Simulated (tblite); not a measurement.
Geometry relaxation of C6H12O2

- system: C6H12O2
- method: GFN2-xTB geometry optimisation, gas phase (tblite 0.8.0)

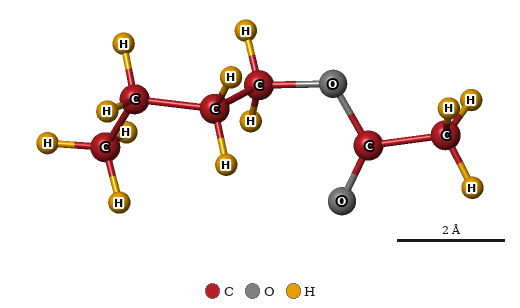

**Figure 1.** The input geometry (ball-and-stick view, seen at a tilt). Bond lengths as drawn: C–C 1.51 to 1.53 Å, C–H 1.09 to 1.11 Å and C–O 1.20 to 1.43 Å.

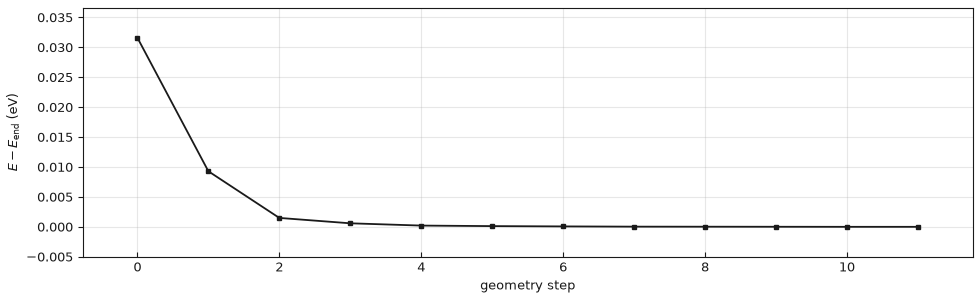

**Figure 2.** Progress of the relaxation, step by step (steps are counted from 0).

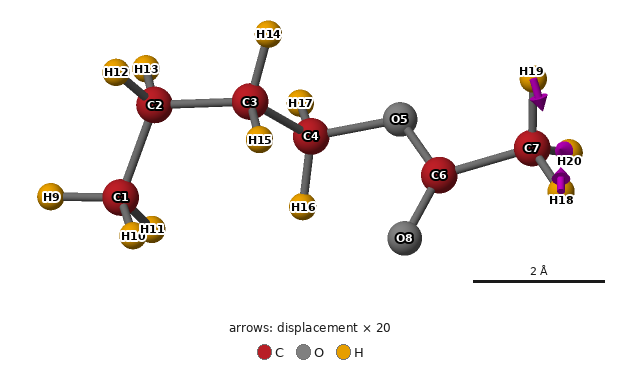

**Figure 3.** The starting structure with the displacements as pink arrows, magnified 20 times (ball-and-stick view, seen on its broad side). The two geometries are laid on each other by the best rigid fit. Over 11 geometry steps the energy falls by 0.032 eV. Largest force component: 0.81 eV/Å at the start, 0.003 eV/Å at the end. The largest moves after the best rigid fit, 0.027 Å, are those of H19 and H20. Largest moves by element: H 0.027 Å, C 0.002 Å, O 0.001 Å. Among the contacts that change: C7–H18 1.107 → 1.085 Å. (Atoms are counted from 1 in the order of the input.)

These pictures come from the run below.

## Input
```
{"job": {"xc": "GFN2-xTB", "basis": "xTB", "kind": "relax"}, "charge": 0, "multiplicity": 1}
C     -2.669600    -1.035000    -0.693200
C     -2.253000    -0.314300     0.583800
C     -0.738200    -0.259900     0.773700
C     -0.040800     0.583200    -0.291800
O      1.334000     0.792900     0.034000
C      2.193700    -0.179300    -0.289800
C      3.594700     0.190100     0.124300
O      1.881200    -1.197700    -0.846800
H     -3.750700    -1.150200    -0.724200
H     -2.217300    -2.022900    -0.735700
H     -2.363600    -0.478400    -1.575000
H     -2.684600    -0.835100     1.441200
H     -2.654000     0.701900     0.578100
H     -0.510900     0.171900     1.751500
H     -0.326400    -1.270600     0.744300
H     -0.099100     0.093900    -1.268400
H     -0.478000     1.582800    -0.345400
H      4.267700    -0.667500    -0.067200
H      3.596900     0.463300     1.203900
H      3.920700     1.078100    -0.463900
```

The first line tells a small driver script what to run in tblite; the rest is the geometry in Å.

Launched with:
```bash
OMP_NUM_THREADS=1 python <driver script> task.json out
```

## Log
```
step      E/eV     max force
  0    -737.83931    0.841
  1    -737.86162    0.407
  2    -737.86942    0.257
  3    -737.87032    0.128
  4    -737.87070    0.114
  5    -737.87079    0.072
  6    -737.87084    0.026
  7    -737.87088    0.017
  8    -737.87089    0.017
  9    -737.87090    0.011
 10    -737.87091    0.004
 11    -737.87091    0.004
```

## Trajectory as extended XYZ (Å, eV, eV/Å), 11 of the 12 frames kept, from step=0 to step=11
```
20
Properties=species:S:1:pos:R:3:forces:R:3 step=0 energy=-737.83931
C    -2.6696   -1.0350   -0.6932    0.0000   0.0000   0.0000
C    -2.2530   -0.3143    0.5838   -0.0010   0.0000  -0.0010
C    -0.7382   -0.2599    0.7737    0.0000  -0.0010   0.0000
C    -0.0408    0.5832   -0.2918   -0.0040   0.0010  -0.0010
O     1.3340    0.7929    0.0340    0.0000  -0.0060  -0.0030
C     2.1937   -0.1793   -0.2898    0.0350   0.0310   0.0200
C     3.5947    0.1901    0.1243    0.4310   0.2420   0.1900
O     1.8812   -1.1977   -0.8468    0.0010  -0.0010  -0.0010
H    -3.7507   -1.1502   -0.7242    0.0010   0.0000   0.0010
H    -2.2173   -2.0229   -0.7357    0.0000   0.0010   0.0000
H    -2.3636   -0.4784   -1.5750    0.0000   0.0000   0.0010
H    -2.6846   -0.8351    1.4412    0.0010   0.0000   0.0000
H    -2.6540    0.7019    0.5781   -0.0010   0.0000  -0.0010
H    -0.5109    0.1719    1.7515   -0.0010   0.0000  -0.0010
H    -0.3264   -1.2706    0.7443    0.0010   0.0000   0.0000
H    -0.0991    0.0939   -1.2684    0.0000   0.0000   0.0010
H    -0.4780    1.5828   -0.3454    0.0000   0.0000   0.0000
H     4.2677   -0.6675   -0.0672   -0.3580   0.5930   0.1490
H     3.5969    0.4633    1.2039    0.0710  -0.1980  -0.8140
H     3.9207    1.0781   -0.4639   -0.1760  -0.6610   0.4600
20
Properties=species:S:1:pos:R:3:forces:R:3 step=1 energy=-737.86162
C    -2.6696   -1.0350   -0.6933    0.0000   0.0000   0.0000
C    -2.2530   -0.3143    0.5838    0.0000   0.0000   0.0000
C    -0.7382   -0.2599    0.7737    0.0000   0.0000   0.0000
C    -0.0409    0.5832   -0.2918   -0.0010  -0.0030  -0.0010
O     1.3340    0.7928    0.0340    0.0210  -0.0060   0.0010
C     2.1942   -0.1789   -0.2895    0.0880   0.0150   0.0210
C     3.6009    0.1936    0.1270   -0.0340  -0.0020  -0.0090
O     1.8812   -1.1977   -0.8468    0.0420   0.0580   0.0350
H    -3.7506   -1.1502   -0.7242    0.0010   0.0000   0.0000
H    -2.2173   -2.0228   -0.7357    0.0000   0.0010   0.0000
H    -2.3636   -0.4784   -1.5750    0.0000   0.0000   0.0000
H    -2.6846   -0.8351    1.4411    0.0010   0.0000   0.0000
H    -2.6540    0.7019    0.5781   -0.0010   0.0000  -0.0010
H    -0.5109    0.1719    1.7515   -0.0010   0.0000   0.0000
H    -0.3264   -1.2706    0.7443    0.0000   0.0000   0.0000
H    -0.0991    0.0939   -1.2683    0.0000   0.0000   0.0000
H    -0.4780    1.5828   -0.3454    0.0000   0.0010   0.0000
H     4.2625   -0.6590   -0.0651   -0.1500   0.3480   0.0990
H     3.5979    0.4604    1.1923    0.0800  -0.0870  -0.3890
H     3.9182    1.0686   -0.4574   -0.0460  -0.3230   0.2440
20
Properties=species:S:1:pos:R:3:forces:R:3 step=2 energy=-737.86942
C    -2.6696   -1.0350   -0.6933    0.0000   0.0000   0.0000
C    -2.2530   -0.3143    0.5837    0.0000   0.0000   0.0000
C    -0.7382   -0.2599    0.7737    0.0010   0.0000   0.0000
C    -0.0409    0.5831   -0.2918    0.0180  -0.0050   0.0020
O     1.3345    0.7926    0.0340    0.0160   0.0100   0.0080
C     2.1965   -0.1785   -0.2890   -0.0030   0.0400   0.0180
C     3.6009    0.1940    0.1272   -0.2250  -0.0940  -0.0800
O     1.8822   -1.1963   -0.8460    0.0390  -0.0030   0.0050
H    -3.7506   -1.1502   -0.7241    0.0000   0.0000   0.0000
H    -2.2173   -2.0228   -0.7357    0.0000   0.0000   0.0000
H    -2.3636   -0.4784   -1.5749    0.0000   0.0000   0.0000
H    -2.6846   -0.8351    1.4411    0.0010   0.0000   0.0000
H    -2.6540    0.7019    0.5780   -0.0010   0.0000  -0.0010
H    -0.5109    0.1719    1.7515   -0.0010   0.0000   0.0000
H    -0.3264   -1.2706    0.7444    0.0000   0.0000   0.0000
H    -0.0991    0.0939   -1.2683    0.0010  -0.0010  -0.0010
H    -0.4780    1.5828   -0.3454    0.0040  -0.0010   0.0000
H     4.2581   -0.6491   -0.0623    0.0450   0.0600   0.0290
H     3.6001    0.4579    1.1809    0.0570   0.0060  -0.0110
H     3.9167    1.0592   -0.4503    0.0470  -0.0130   0.0290
20
Properties=species:S:1:pos:R:3:forces:R:3 step=3 energy=-737.87032
C    -2.6696   -1.0350   -0.6933    0.0000   0.0000   0.0000
C    -2.2530   -0.3143    0.5837    0.0010   0.0010  -0.0010
C    -0.7382   -0.2600    0.7736    0.0030   0.0000  -0.0010
C    -0.0406    0.5830   -0.2918    0.0120   0.0010   0.0020
O     1.3348    0.7928    0.0341   -0.0070   0.0200   0.0100
C     2.1966   -0.1778   -0.2886   -0.0550  -0.0240  -0.0210
C     3.5979    0.1928    0.1261   -0.1160  -0.0410  -0.0370
O     1.8829   -1.1963   -0.8458    0.0310   0.0180   0.0130
H    -3.7506   -1.1502   -0.7241    0.0000   0.0000   0.0000
H    -2.2173   -2.0228   -0.7357    0.0000   0.0000   0.0000
H    -2.3636   -0.4784   -1.5749    0.0000   0.0000   0.0000
H    -2.6846   -0.8351    1.4412    0.0010   0.0000   0.0000
H    -2.6540    0.7019    0.5780   -0.0010   0.0000  -0.0010
H    -0.5109    0.1719    1.7515   -0.0010   0.0000   0.0000
H    -0.3264   -1.2706    0.7444    0.0000  -0.0010   0.0010
H    -0.0991    0.0939   -1.2683    0.0040  -0.0010   0.0000
H    -0.4779    1.5828   -0.3454    0.0060  -0.0040   0.0010
H     4.2582   -0.6472   -0.0616    0.0450   0.0230   0.0150
H     3.6011    0.4576    1.1795    0.0400   0.0070   0.0050
H     3.9172    1.0580   -0.4491    0.0360   0.0010   0.0120
20
Properties=species:S:1:pos:R:3:forces:R:3 step=4 energy=-737.87070
C    -2.6696   -1.0350   -0.6933    0.0000   0.0000   0.0000
C    -2.2530   -0.3143    0.5837    0.0020   0.0000  -0.0010
C    -0.7381   -0.2600    0.7736    0.0020   0.0010  -0.0010
C    -0.0402    0.5830   -0.2917   -0.0040   0.0070   0.0030
O     1.3347    0.7934    0.0344   -0.0230   0.0070   0.0000
C     2.1952   -0.1782   -0.2891   -0.0180   0.0680   0.0330
C     3.5942    0.1916    0.1250    0.0130   0.0090   0.0070
O     1.8839   -1.1958   -0.8455   -0.0360  -0.0940  -0.0540
H    -3.7506   -1.1502   -0.7241    0.0000   0.0000   0.0000
H    -2.2173   -2.0228   -0.7357    0.0000   0.0000   0.0000
H    -2.3636   -0.4784   -1.5749    0.0000   0.0000   0.0000
H    -2.6846   -0.8351    1.4412    0.0010   0.0000  -0.0010
H    -2.6540    0.7019    0.5780    0.0000   0.0000  -0.0010
H    -0.5110    0.1719    1.7515   -0.0010   0.0000   0.0000
H    -0.3264   -1.2706    0.7444    0.0000  -0.0010   0.0010
H    -0.0990    0.0939   -1.2683    0.0060   0.0000   0.0020
H    -0.4778    1.5827   -0.3454    0.0030  -0.0040   0.0000
H     4.2591   -0.6454   -0.0608    0.0240   0.0040   0.0040
H     3.6026    0.4576    1.1784    0.0150   0.0020   0.0030
H     3.9182    1.0570   -0.4480    0.0130   0.0000   0.0030
20
Properties=species:S:1:pos:R:3:forces:R:3 step=6 energy=-737.87084
C    -2.6696   -1.0350   -0.6933    0.0010   0.0000   0.0000
C    -2.2529   -0.3143    0.5837    0.0010   0.0000   0.0000
C    -0.7380   -0.2599    0.7736   -0.0010   0.0000   0.0000
C    -0.0403    0.5832   -0.2917   -0.0100   0.0010   0.0000
O     1.3341    0.7936    0.0345   -0.0090  -0.0030  -0.0020
C     2.1942   -0.1778   -0.2890   -0.0130  -0.0200  -0.0110
C     3.5940    0.1916    0.1250    0.0080   0.0030   0.0040
O     1.8834   -1.1968   -0.8461   -0.0130   0.0080   0.0010
H    -3.7506   -1.1502   -0.7241    0.0000   0.0000   0.0000
H    -2.2173   -2.0228   -0.7357    0.0000   0.0000   0.0000
H    -2.3635   -0.4784   -1.5749    0.0000   0.0000   0.0000
H    -2.6845   -0.8351    1.4411    0.0010   0.0000  -0.0010
H    -2.6540    0.7019    0.5780    0.0000   0.0000  -0.0010
H    -0.5110    0.1719    1.7515    0.0000   0.0000   0.0000
H    -0.3263   -1.2707    0.7444    0.0010   0.0000   0.0000
H    -0.0988    0.0939   -1.2683    0.0040   0.0000   0.0020
H    -0.4777    1.5826   -0.3454   -0.0030   0.0030  -0.0010
H     4.2599   -0.6451   -0.0606    0.0120   0.0070   0.0040
H     3.6032    0.4576    1.1784    0.0110   0.0010   0.0020
H     3.9186    1.0570   -0.4478    0.0080  -0.0010   0.0020
20
Properties=species:S:1:pos:R:3:forces:R:3 step=7 energy=-737.87088
C    -2.6696   -1.0350   -0.6933    0.0000   0.0000   0.0000
C    -2.2529   -0.3143    0.5837   -0.0010   0.0000   0.0000
C    -0.7380   -0.2599    0.7736   -0.0030  -0.0010   0.0010
C    -0.0406    0.5832   -0.2917   -0.0060   0.0000   0.0000
O     1.3337    0.7936    0.0344    0.0010  -0.0090  -0.0030
C     2.1936   -0.1782   -0.2892    0.0090   0.0040   0.0050
C     3.5941    0.1916    0.1251   -0.0050  -0.0030  -0.0020
O     1.8829   -1.1970   -0.8463   -0.0160  -0.0020  -0.0050
H    -3.7506   -1.1502   -0.7241    0.0010   0.0000   0.0000
H    -2.2173   -2.0228   -0.7357    0.0000   0.0000   0.0000
H    -2.3635   -0.4784   -1.5749    0.0000   0.0000   0.0000
H    -2.6845   -0.8350    1.4411    0.0010   0.0000   0.0000
H    -2.6540    0.7019    0.5779    0.0000   0.0000  -0.0010
H    -0.5110    0.1719    1.7515    0.0000   0.0000   0.0000
H    -0.3263   -1.2707    0.7444    0.0010   0.0010   0.0000
H    -0.0987    0.0939   -1.2682    0.0010   0.0000   0.0000
H    -0.4778    1.5827   -0.3454   -0.0060   0.0040  -0.0010
H     4.2604   -0.6448   -0.0604    0.0090   0.0050   0.0030
H     3.6037    0.4577    1.1785    0.0080   0.0010   0.0020
H     3.9190    1.0569   -0.4477    0.0050   0.0000   0.0010
20
Properties=species:S:1:pos:R:3:forces:R:3 step=8 energy=-737.87089
C    -2.6695   -1.0349   -0.6933    0.0000   0.0000   0.0000
C    -2.2529   -0.3143    0.5837   -0.0020  -0.0010   0.0000
C    -0.7381   -0.2600    0.7736   -0.0030  -0.0010   0.0010
C    -0.0409    0.5833   -0.2917   -0.0020   0.0000  -0.0010
O     1.3335    0.7935    0.0344    0.0050  -0.0070  -0.0010
C     2.1934   -0.1784   -0.2893    0.0130   0.0090   0.0070
C     3.5941    0.1916    0.1251   -0.0060  -0.0040  -0.0030
O     1.8824   -1.1970   -0.8465   -0.0120  -0.0020  -0.0040
H    -3.7506   -1.1501   -0.7241    0.0010   0.0000   0.0000
H    -2.2173   -2.0228   -0.7357    0.0000   0.0000   0.0000
H    -2.3635   -0.4784   -1.5749    0.0000   0.0000   0.0000
H    -2.6844   -0.8350    1.4411    0.0000   0.0000   0.0010
H    -2.6540    0.7019    0.5779    0.0000   0.0000  -0.0010
H    -0.5110    0.1719    1.7515    0.0000   0.0000   0.0000
H    -0.3263   -1.2707    0.7444    0.0000   0.0010   0.0000
H    -0.0986    0.0939   -1.2682   -0.0020  -0.0010  -0.0020
H    -0.4779    1.5828   -0.3455   -0.0060   0.0030  -0.0010
H     4.2609   -0.6445   -0.0603    0.0060   0.0030   0.0020
H     3.6041    0.4577    1.1785    0.0040   0.0000   0.0010
H     3.9193    1.0568   -0.4476    0.0020   0.0000   0.0000
20
Properties=species:S:1:pos:R:3:forces:R:3 step=9 energy=-737.87090
C    -2.6695   -1.0349   -0.6933    0.0000   0.0000   0.0000
C    -2.2529   -0.3143    0.5837   -0.0020  -0.0010   0.0000
C    -0.7382   -0.2600    0.7737   -0.0020   0.0000   0.0000
C    -0.0412    0.5833   -0.2917    0.0020   0.0000  -0.0010
O     1.3334    0.7933    0.0343    0.0050  -0.0020   0.0020
C     2.1933   -0.1785   -0.2893    0.0080   0.0060   0.0040
C     3.5941    0.1915    0.1251   -0.0020  -0.0030  -0.0020
O     1.8818   -1.1970   -0.8466   -0.0050   0.0000  -0.0020
H    -3.7506   -1.1501   -0.7241    0.0000   0.0000   0.0000
H    -2.2173   -2.0228   -0.7357    0.0000   0.0000   0.0000
H    -2.3635   -0.4784   -1.5749    0.0000   0.0000   0.0000
H    -2.6844   -0.8350    1.4411   -0.0010  -0.0010   0.0010
H    -2.6540    0.7019    0.5779    0.0000   0.0000   0.0000
H    -0.5110    0.1719    1.7515   -0.0010   0.0000   0.0000
H    -0.3263   -1.2707    0.7444    0.0000   0.0010   0.0000
H    -0.0985    0.0939   -1.2682   -0.0040  -0.0010  -0.0020
H    -0.4781    1.5829   -0.3455   -0.0040   0.0000  -0.0010
H     4.2614   -0.6442   -0.0601    0.0040   0.0000   0.0010
H     3.6045    0.4578    1.1785    0.0010   0.0000   0.0000
H     3.9196    1.0567   -0.4475   -0.0010   0.0000  -0.0010
20
Properties=species:S:1:pos:R:3:forces:R:3 step=10 energy=-737.87091
C    -2.6695   -1.0350   -0.6933    0.0000   0.0000   0.0000
C    -2.2530   -0.3143    0.5837   -0.0010   0.0000   0.0000
C    -0.7382   -0.2600    0.7737    0.0000   0.0010   0.0000
C    -0.0412    0.5833   -0.2917    0.0030   0.0000   0.0000
O     1.3334    0.7932    0.0343    0.0030   0.0010   0.0030
C     2.1934   -0.1786   -0.2893    0.0020   0.0010   0.0010
C     3.5941    0.1914    0.1251    0.0010  -0.0020  -0.0010
O     1.8815   -1.1970   -0.8467   -0.0010   0.0020   0.0000
H    -3.7505   -1.1501   -0.7241    0.0000   0.0000   0.0000
H    -2.2173   -2.0228   -0.7357    0.0000   0.0000   0.0000
H    -2.3635   -0.4784   -1.5749    0.0000   0.0000   0.0000
H    -2.6844   -0.8350    1.4411   -0.0010  -0.0010   0.0010
H    -2.6540    0.7019    0.5779    0.0000   0.0000   0.0000
H    -0.5111    0.1719    1.7515   -0.0010   0.0000   0.0000
H    -0.3263   -1.2706    0.7444    0.0000   0.0010   0.0000
H    -0.0986    0.0938   -1.2682   -0.0030   0.0000  -0.0010
H    -0.4782    1.5830   -0.3455   -0.0020  -0.0020  -0.0010
H     4.2616   -0.6441   -0.0600    0.0030  -0.0010   0.0000
H     3.6047    0.4578    1.1785    0.0000  -0.0010  -0.0010
H     3.9197    1.0567   -0.4474   -0.0020  -0.0010  -0.0010
20
Properties=species:S:1:pos:R:3:forces:R:3 step=11 energy=-737.87091
C    -2.6695   -1.0350   -0.6933    0.0000   0.0000   0.0000
C    -2.2530   -0.3143    0.5837    0.0000   0.0000   0.0000
C    -0.7383   -0.2600    0.7737    0.0000   0.0010  -0.0010
C    -0.0412    0.5833   -0.2918    0.0020   0.0000   0.0000
O     1.3335    0.7932    0.0344    0.0000   0.0030   0.0020
C     2.1935   -0.1786   -0.2893   -0.0020  -0.0010  -0.0010
C     3.5941    0.1914    0.1251    0.0030  -0.0010   0.0000
O     1.8814   -1.1969   -0.8467    0.0010   0.0020   0.0010
H    -3.7505   -1.1501   -0.7241    0.0000   0.0000   0.0000
H    -2.2172   -2.0228   -0.7357    0.0000   0.0000   0.0000
H    -2.3635   -0.4784   -1.5749    0.0000   0.0000   0.0000
H    -2.6844   -0.8351    1.4412   -0.0010   0.0000   0.0010
H    -2.6540    0.7019    0.5778   -0.0010   0.0000   0.0000
H    -0.5111    0.1719    1.7515   -0.0010   0.0000   0.0000
H    -0.3263   -1.2706    0.7444    0.0000   0.0010   0.0000
H    -0.0986    0.0938   -1.2682   -0.0020   0.0000   0.0000
H    -0.4783    1.5829   -0.3456   -0.0010  -0.0020   0.0000
H     4.2618   -0.6440   -0.0600    0.0030  -0.0010   0.0000
H     3.6047    0.4578    1.1785    0.0000  -0.0010  -0.0010
H     3.9197    1.0567   -0.4474   -0.0020  -0.0010  -0.0010
```

## Key numbers

- outcome: converged
- total energy: −737.8709 eV
- hardware: 1 CPU thread, shared host
- peak memory: 0.18 GiB

The GFN2-xTB geometry optimisation behind this (20 atoms in its input) needed 0.07 s on one thread of Arm Neoverse V1. The machine was shared with other jobs.
